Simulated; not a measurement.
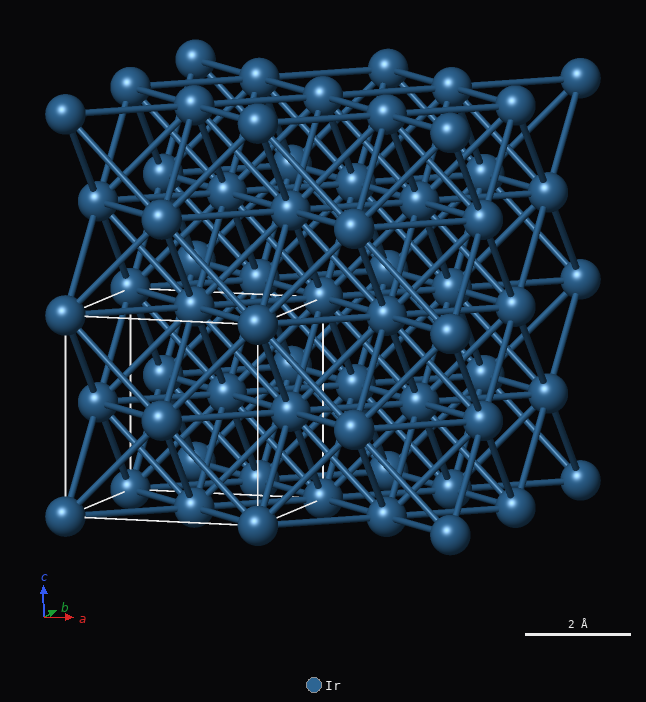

Fig. 1: The input geometry (ball-and-stick view of the cell 4 times as large as that of the calculation, set on its symmetry axes, repeated 2 × 2 × 2, seen slightly off an axis). Near neighbours in the crystal (not all of them lie inside the picture): Ir has 12 Ir at 2.74 Å.

Single-point calculation of Ir

The run: single-point calculation of Ir (Fm-3m, 1 atom in the cell). Method and program: DFT, PBE, plane waves, PAW, Ueff = 2 eV on Ir d, no spin polarisation.

Input:
```yaml
crystal:
  lattice:
    - [2.736967341, 0.0, 0.0]
    - [-1.3684836705, 2.3702832466, 0.0]
    - [1.3684836705, 0.7900944155, 2.234724476]
  atoms:
    - { symbol: Ir, position: [0.0, 0.0, 0.0] }
basis:
  ecutwfc: 420
  ecutrho_ratio: 4
kpoints:
  mp_grid: { grid: [15, 15, 15] }
hamiltonian:
  xc: pbe
  hubbard: { sites: [{ species: Ir, l: d, u_eff: 2.0 }], double_counting: fll }
scf:
  occupations: { method: gaussian, width: 0.1 }
  initial_density: { chi_scale: 0.3 }
output:
  forces: true
  eigenvalues: true
  stress: true
```

Machine: 2 threads of Arm Neoverse V1, 24 GiB of memory available, shared host.

Command:
```bash
dft run input.yaml --threads 2 --pin off --max-ram 5632MiB --backend cpu --events-out ev --progress --plain --runs-dir out
```

Output:
```
Ir: projections on atomic orbitals take those of the free atom [Kr 4d10 4f14] 5s2 5p6 5d7 6s2, of charge +0.00 (hamiltonian.pseudopotentials.projection_atoms); the dataset's partial waves leave at most 8.4e-5 of an orbital's norm unspanned inside its sphere
Engine: dft, aarch64-unknown-linux-gnu
Pseudopotentials: kind: paw
Pseudopotential: Ir, paw, valence charge 17, recommended cutoff 420 eV (normal), Ir.paw
Functional definition: PBE
  parameter kappa = 0.804
  parameter beta = 0.06672455060314922
  exchange = pbe_x(kappa = kappa, mu = beta*pi^2/3)
  correlation = pbe_c(beta = beta)
Crystal: 1 atoms, lattice volume = 14.498 Å³
Basis set: ecut = 420 eV, 283 PW (Γ), exchange–correlation on 40×40×40 points (8 copies of the dense FFT grid, shifted against one another)
Bands: 13, of which v1, the nominal top of the filled ones, is band 9 counted from 1 (8 counted from 0)
Symmetry: 48 space group operations
Space group: Fm-3m (ITA 225), of the structure as read, at distance tolerance 2.4e-5 Å
k-points: 120 of 3375
Non-local potential: Ir, projectors of the file, l = 0: 3, l = 1: 2, l = 2: 2, l = 3: 1
PAW form: soft (Blöchl's): semilocal exchange-correlation on the pseudo side does not see the compensation charge
PAW one-centre angular grid: Ir, 590 points (default); XC on 64 Gauss nodes
Initial density: superposition of atomic densities (chi_scale 0.3, normalization cell)
Initial wavefunctions: pseudopotential atomic-orbital guess
Functional: x = pbe(κ = 0.804, μ = 0.2195149727645171), c = pbe(β = 0.06672455060314922)
iter 1 solved again at ethr=1.11e-3 eV; its pass at ethr=3.10e-3 eV (dr2=1.88e-1 eV) is discarded
SCF iter   1: F=—  HF=-11933.620521 eV  |F-HF|=—  |Δ(HF+E_count)|=         —  Δρ=4.43e-2  dr2=1.91e-1  ethr=1.11e-3  ⟨swp⟩=1.0  Hψ=10110  notcnv=0
preconditioner: auto → none  [metal: Δε(μ)=0.037 eV  Ē_g=14.106 eV  σ=0.100 eV  W_gap=0.20  n_scr=0 (ndim 8)  ℏωp=29.3 eV  f_vac=0.000  D(μ)=1.01/eV (n_scr^D=14)]
SCF iter   2: F=—  HF=-11933.632475 eV  |F-HF|=—  |Δ(HF+E_count)|=   1.20e-2  Δρ=1.80e-2  dr2=9.52e-3  ethr=1.11e-3  ⟨swp⟩=2.1  Hψ=2647  notcnv=0
SCF iter   3: F=—  HF=-11933.654734 eV  |F-HF|=—  |Δ(HF+E_count)|=   2.23e-2  Δρ=7.90e-3  dr2=1.85e-3  ethr=5.60e-5  ⟨swp⟩=1.8  Hψ=2568  notcnv=0
SCF iter   4: F=—  HF=-11933.659622 eV  |F-HF|=—  |Δ(HF+E_count)|=   4.89e-3  Δρ=8.11e-4  dr2=2.19e-5  ethr=1.09e-5  ⟨swp⟩=1.0  Hψ=1607  notcnv=0
SCF iter   5: F=—  HF=-11933.659645 eV  |F-HF|=—  |Δ(HF+E_count)|=   2.38e-5  Δρ=5.55e-5  dr2=3.22e-7  ethr=1.29e-7  ⟨swp⟩=1.7  Hψ=2379  notcnv=0
SCF iter   6: F=-11933.659646 eV  HF=-11933.659646 eV  |F-HF|=5.64e-11  |Δ(HF+E_count)|=   1.74e-8  Δρ=3.35e-6  dr2=7.56e-10  ethr=5.88e-10  ⟨swp⟩=5.5  Hψ=6650  notcnv=0
SCF 1 converged in 6 iterations: F = -11933.659646 eV  dr2 = 7.56e-10
  greatest PAW one-centre occupation: 1.000 electrons in one spin orbital (limit 2), on the Ir atom at site 0 (counted from 0), in its partial waves of l = 0
```

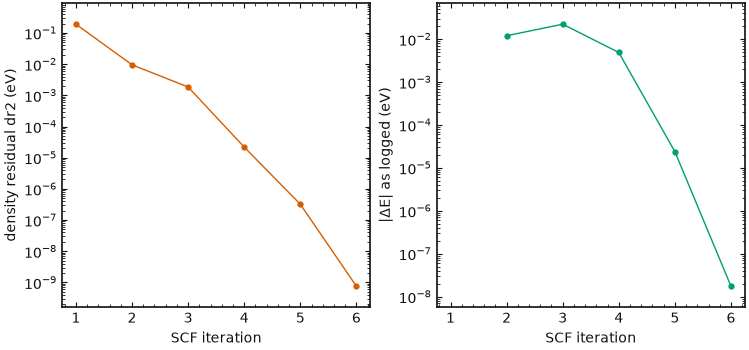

Fig. 2: Convergence of the self-consistent field: density residual dr2 and size of the energy change against the SCF iteration. The residual falls at every step.

```
SCF converged after 6 iterations
Free energy (F): -11933.659646 eV
Harris-Foulkes:  -11933.659646 eV  (|F-HF|=5.64e-11)
Internal energy: -11933.655007 eV  (E = F + TS)
E sigma→0 (E₀):  -11933.657326 eV
Entropy (-TS):   -0.004638 eV (-4.638 meV/atom)
Fermi energy:    24.608162 eV
--- Per-component energies (eV) ---
  E_band       = -96.925805
  E_kinetic    = 623.418575
  E_local      = -1094.278581  (includes V_loc(G=0)·N_el)
  E_nonlocal   = 72.819493
  E_hartree    = 418.910825
  E_xc         = -267.940921
  E_vxc        = -300.050807  (∫ρ·V_xc dr)
  E_hubbard    = 1.638371  (on-site DFT+U / exact-exchange correction)
  E_vhub       = -4.611774  (the Hubbard potential's part of the band-sum identity)
  E_paw        = -9223.538463  (= ΣΔE_a)
  E_vpaw       = -232.045376  (= ΣTr[D̂ρ^β])
  E_aug_tail   = 0.000054  (compensation charges beyond the density's cutoff)
  E_ewald      = -2464.684360
  E_smearing   = -0.004638  (= −TS)
  E_closure    = -0.000000  (closes the sum)
  Σ components = -11933.659646   (vs F -11933.659646, Δ=0.00e0)
--- Forces (eV/Å), atoms counted from 1 ---
  atom   1  Ir     0.00000000    -0.00000000     0.00000000
  max |Σ_I F_I| component: 4.62e-33 eV/Å
--- Stress (GPa, compression-positive) ---
       -0.846597       0.000000       0.000000
       -0.000000      -0.846597       0.000000
       -0.000000       0.000000      -0.846597
  P = ⅓ Tr σ = -0.8466 GPa (-8.466 kbar)
--- Band table (eV; the first three rows and the last of 120) ---
  k-point 0: bands = ["-67.6159", "-24.1386", "-24.1386", "-24.1386", "14.1810", "20.8679", "20.8679", "20.8679", "23.2674", "23.2674", "38.7011", "44.0968", "44.0968"]
  k-point 1: bands = ["-67.6133", "-24.1714", "-24.1432", "-24.1432", "14.3744", "20.7659", "20.9501", "20.9501", "23.2148", "23.2148", "39.0327", "43.2109", "44.4166"]
  k-point 2: bands = ["-67.6063", "-24.2635", "-24.1560", "-24.1560", "14.9220", "20.5266", "21.1445", "21.1445", "23.1265", "23.1265", "39.8994", "41.5566", "45.3386"]
  k-point 119: bands = ["-67.5386", "-24.6417", "-24.6089", "-24.4111", "18.3639", "19.5742", "20.2206", "22.7826", "25.9556", "32.4090", "33.6858", "34.6834", "38.3450"]
Occupation matrices written to [file]
```

Key numbers:

```json
{"quantity": "outcome", "value": "converged"}
{"quantity": "space group (tolerance 0.01 Å)", "value": "Fm-3m (225)"}
{"quantity": "electrons treated", "value": "17"}
{"quantity": "free energy", "value": "−11933.6596 eV"}
{"quantity": "Fermi energy", "value": "24.608 eV"}
{"quantity": "gap on the k-point mesh", "value": "none (metallic)"}
{"quantity": "pressure", "value": "−0.85 GPa"}
{"quantity": "largest force (length of the vector)", "value": "under 0.001 eV/Å"}
{"quantity": "wall time", "value": "1.6 s (CPU time 2.9 s)"}
{"quantity": "peak memory", "value": "0.27 GiB"}
```

Settings chosen away from the usual ones: scf.initial_density.chi_scale set to 0.3; basis.ecutrho_ratio set to 4; hamiltonian.hubbard set to {"sites": [{"species": "Ir", "l": "d", "u_eff": 2.0}], "double_counting": "fll"}. Spin–orbit coupling is left out, which matters for Ir.
